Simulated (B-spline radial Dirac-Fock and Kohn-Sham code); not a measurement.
Uranium in charge state +4 (U⁴⁺), configuration [Rn] 5f2. Method: Dirac–Fock ΔSCF energies in intermediate coupling of the two holes, Coulomb rates, valence shells as spectators (computed with a B-spline radial code).

Before looking at the plot, say what to expect. Its caption: The Auger multiplet of an M4 hole with both final holes in N67, broadened by 0.30 eV full width and differentiated. Kinetic energies count from the vacuum level; very weak lines are left out. Lines are named by their largest jj component, which in light atoms can differ from the customary names.

The strongest line is M4-N6N7 J=6 at 2.8642 keV (51 % of the multiplet), followed by M4-N6N6 J=4 at 2.8613 keV (20 %), M4-N6N7 J=5 at 2.8730 keV (11 %), M4-N6N7 J=4 at 2.8712 keV (7.4 %). The lines shown span 2.844 keV to 2.873 keV.

The result:

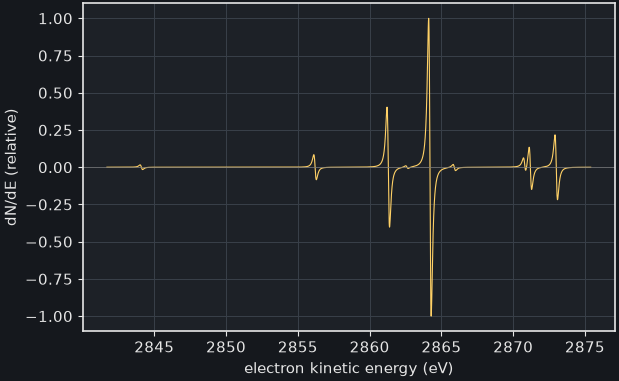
